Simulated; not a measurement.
Run report: Cm⁺, atomic calculation

The curium ion Cm⁺ in the configuration [Rn] 5f6 6d1 7s2 (open shells shared over both j by 2j + 1). Computed at this level: Dirac Kohn-Sham, BLYP, spin-unpolarised, spherical densities, finite nucleus (the in-house radial solver).

Input:
```
Z 96
configuration [Rn] 5f6 6d1 7s2
relativity Dirac
functional b88,lyp
spin unpolarised
j_filling average
nucleus finite rms 5.8153 fm
c 137.035999084
```

Energies in input and log are in hartree, lengths in bohr (the nuclear radius in fm).

Log:
```
1s1/2   1   2.0000       -4718.04704579
2s1/2   1   2.0000        -896.23373083
2p1/2   1   2.0000        -866.66242369
2p3/2   1   4.0000        -692.46862054
3s1/2   1   2.0000        -229.78703742
3p1/2   1   2.0000        -216.04474181
3p3/2   1   4.0000        -175.46248469
3d3/2   1   4.0000        -153.58866786
3d5/2   1   6.0000        -145.55798578
4s1/2   1   2.0000         -60.43609153
4p1/2   1   2.0000         -54.11006753
4p3/2   1   4.0000         -43.30135711
4d3/2   1   4.0000         -33.21599960
4d5/2   1   6.0000         -31.25739461
4f5/2   1   6.0000         -17.97788581
4f7/2   1   8.0000         -17.44898831
5s1/2   1   2.0000         -14.13618929
5p1/2   1   2.0000         -11.58802310
5p3/2   1   4.0000          -8.88761964
5d3/2   1   4.0000          -5.13313993
5d5/2   1   6.0000          -4.72795169
5f5/2   1   2.5714          -0.69851707
5f7/2   1   3.4286          -0.64355052
6s1/2   1   2.0000          -2.44916113
6p1/2   1   2.0000          -1.67748902
6p3/2   1   4.0000          -1.21517331
6d3/2   1   0.4000          -0.37805779
6d5/2   1   0.6000          -0.34594720
7s1/2   1   2.0000          -0.40587680
Etot -31340.273960929753
Ekin 39263.63820171374
Encl -81646.90640692829
Eh 11561.927684612798
Exc -518.9334403279963
err 1.8630088255097664e-08
it 14
```

Orbitals:

| orbital | occupation | energy (eV) | ⟨r⟩ (bohr) | outer maximum (bohr) |
| --- | --- | --- | --- | --- |
| 1s | 2 | −128384.6 | 0.01281 | 0.00751 |
| 2s | 2 | −24387.8 | 0.05290 | 0.0455 |
| 2p1/2 | 2 | −23583.1 | 0.04254 | 0.0320 |
| 2p3/2 | 4 | −18843.0 | 0.05333 | 0.0415 |
| 3s | 2 | −6252.8 | 0.1380 | 0.129 |
| 3p1/2 | 2 | −5878.9 | 0.1292 | 0.119 |
| 3p3/2 | 4 | −4774.6 | 0.1486 | 0.137 |
| 3d3/2 | 4 | −4179.4 | 0.1278 | 0.105 |
| 3d5/2 | 6 | −3960.8 | 0.1334 | 0.110 |
| 4s | 2 | −1644.5 | 0.2987 | 0.286 |
| 4p1/2 | 2 | −1472.4 | 0.2961 | 0.281 |
| 4p3/2 | 4 | −1178.3 | 0.3337 | 0.317 |
| 4d3/2 | 4 | −903.853 | 0.3287 | 0.304 |
| 4d5/2 | 6 | −850.557 | 0.3397 | 0.314 |
| 4f5/2 | 6 | −489.203 | 0.3250 | 0.264 |
| 4f7/2 | 8 | −474.811 | 0.3303 | 0.269 |
| 5s | 2 | −384.665 | 0.6137 | 0.586 |
| 5p1/2 | 2 | −315.326 | 0.6346 | 0.600 |
| 5p3/2 | 4 | −241.844 | 0.7139 | 0.673 |
| 5d3/2 | 4 | −139.680 | 0.7873 | 0.718 |
| 5d5/2 | 6 | −128.654 | 0.8145 | 0.741 |
| 6s | 2 | −66.645 | 1.333 | 1.23 |
| 6p1/2 | 2 | −45.647 | 1.475 | 1.33 |
| 6p3/2 | 4 | −33.067 | 1.710 | 1.52 |
| 5f5/2 | 2.571 | −19.008 | 1.161 | 0.902 |
| 5f7/2 | 3.429 | −17.512 | 1.192 | 0.919 |
| 7s | 2 | −11.044 | 3.378 | 2.99 |
| 6d3/2 | 0.4 | −10.287 | 2.516 | 2.02 |
| 6d5/2 | 0.6 | −9.414 | 2.654 | 2.12 |

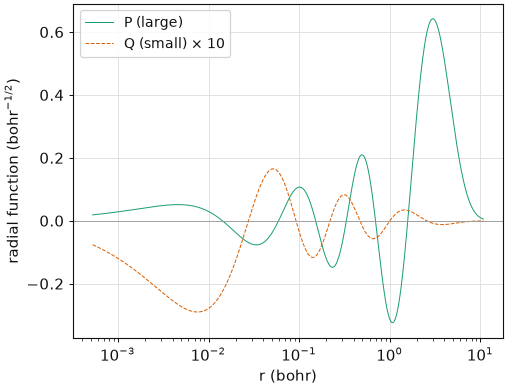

*The large and small radial components of one occupied spinor.*

It is 7s1/2. The spinor has κ = −1: the large component has l = 0 and 6 radial nodes (r = 0.0142, 0.0592, 0.152, 0.332, 0.696 and 1.58 bohr), the small one has l = 1. The small component carries 0.0056 % of the norm; ⟨r⟩ = 3.38 bohr and the eigenvalue is −11.0 eV. The nodes of P give n − l − 1 and its extent picks the shell; Q has as many nodes as P for κ < 0 and one more for κ > 0.

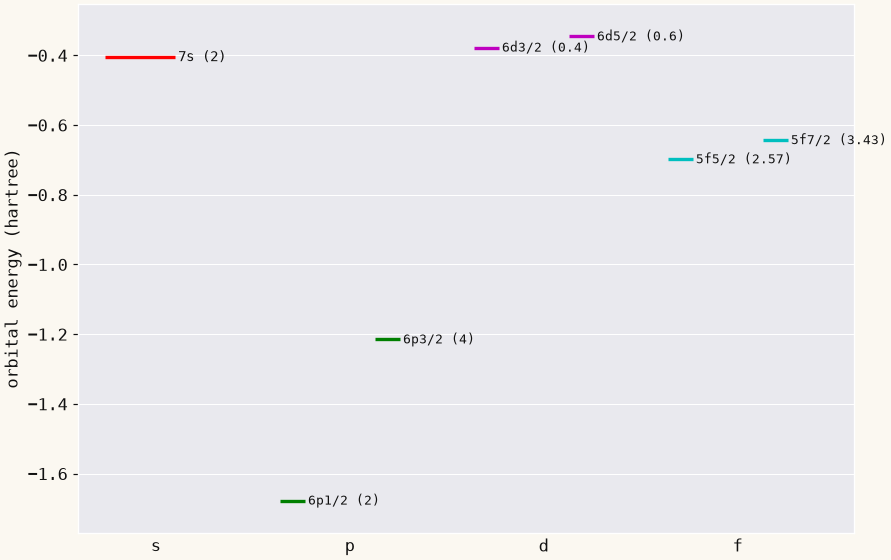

*The outer levels are drawn by angular momentum (occupations in brackets, the lower j at the left of each column).*

The highest occupied level is 6d5/2 at −0.346 hartree. The highest 5 occupied levels, from the top down, are 6d5/2 (−0.346 hartree), 6d3/2 (−0.378 hartree), 7s (−0.406 hartree), 5f7/2 (−0.644 hartree), 5f5/2 (−0.699 hartree). Spin-orbit splittings: 6d 0.0321 hartree, 5f 0.0550 hartree, 6p 0.462 hartree. The open 5f shell lies under a filled one.

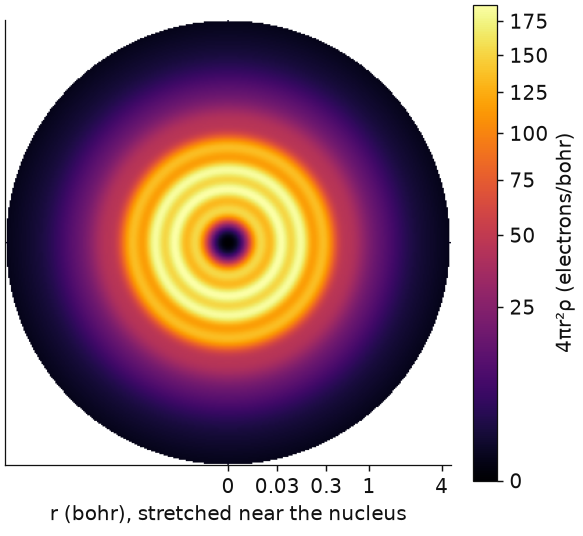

*The radial density 4πr²ρ as a disc about the nucleus, with the radius drawn as r to the power 0.3.*

There are 4 maxima, at r = 0.00810, 0.0395, 0.111 and 0.271 bohr, parted by minima at 0.0170, 0.0696 and 0.195 bohr, inside which lie 2.1, 10.8 and 30.2 electrons. The configuration has 7 principal shells, so not every shell has a maximum of its own.

Summary:

| quantity | value |
| --- | --- |
| outcome | converged |
| total energy | −31340.2740 hartree |
| kinetic energy | 39263.6382 hartree |
| electron–nucleus energy | −81646.9064 hartree |
| Hartree energy | 11561.9277 hartree |
| exchange–correlation energy | −518.933440 hartree |
| radius at density 0.001 e/bohr³ | 4.83 bohr |
| SCF iterations | 14 |
| hardware | 1 CPU thread, shared host |

The run behind this took 0.16 s of wall time on one thread (processor not recorded).
